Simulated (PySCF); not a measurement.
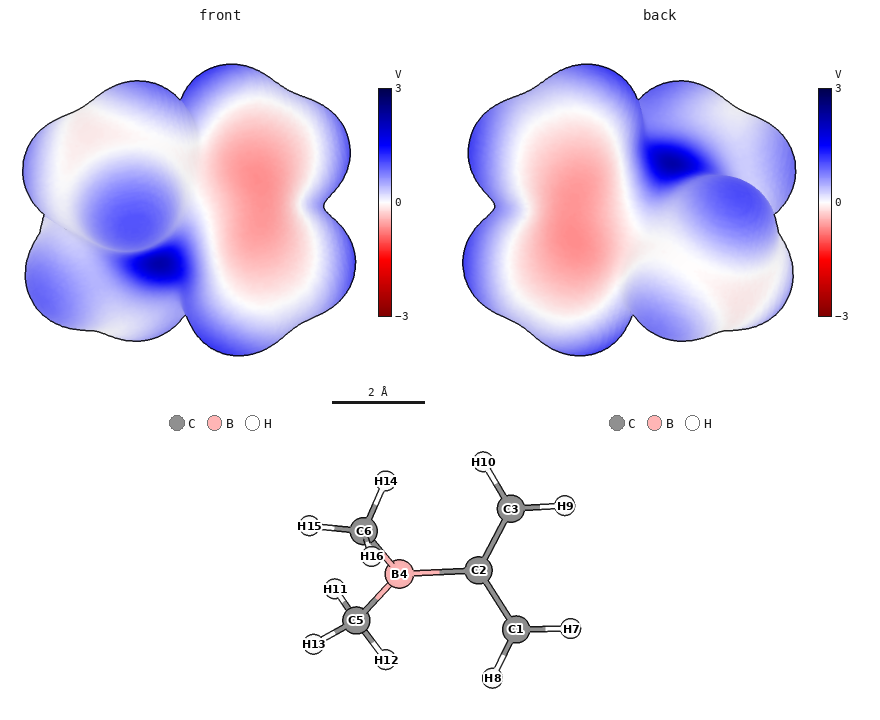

Figure. C₅H₁₀B (SMILES [CH2]C(=C)B(C)C) (doublet). The electrostatic potential painted on the density surface at 0.004 e/bohr³, seen from the front and from behind; the colour scale runs from red (negative) to blue (positive). The bare structure is drawn below in the same view.

Geometry: GFN2-xTB.

Level of theory: UKS B3LYP, pcH-1 on B C H, non-relativistic, mean-field spin-orbit, GIAO (PySCF).

```yaml
atoms:
  - { symbol: C, position_ang: [1.4838, -1.1420, 0.9130] }
  - { symbol: C, position_ang: [1.0029, -0.1756, 0.0482] }
  - { symbol: C, position_ang: [1.8855, 0.5489, -0.7313] }
  - { symbol: B, position_ang: [-0.5462, 0.0914, -0.0358] }
  - { symbol: C, position_ang: [-1.5379, -1.0996, -0.3168] }
  - { symbol: C, position_ang: [-1.0928, 1.5541, 0.1714] }
  - { symbol: H, position_ang: [2.5411, -1.3107, 1.0348] }
  - { symbol: H, position_ang: [0.8209, -1.7264, 1.5253] }
  - { symbol: H, position_ang: [2.9431, 0.3425, -0.7203] }
  - { symbol: H, position_ang: [1.5443, 1.3129, -1.4064] }
  - { symbol: H, position_ang: [-1.7991, -1.0870, -1.3761] }
  - { symbol: H, position_ang: [-1.1176, -2.0812, -0.1123] }
  - { symbol: H, position_ang: [-2.4769, -1.0058, 0.2256] }
  - { symbol: H, position_ang: [-0.4662, 2.3075, -0.3012] }
  - { symbol: H, position_ang: [-2.1163, 1.6967, -0.1673] }
  - { symbol: H, position_ang: [-1.0763, 1.7832, 1.2378] }
```

Where is the surface potential most negative and most positive?

Answer. The most negative region (about −0.7 V, or −16 kcal/mol for a unit charge) lies over the π face of C1, C2 and C3, the most positive (about +2.0 V, or +46 kcal/mol for a unit charge) over B4.

Time and hardware: the PySCF run behind this (16 atoms in its input) took 22 s of wall time on one thread of AMD EPYC 9B45, with a peak memory of 0.92 GiB. The host was shared with other jobs.
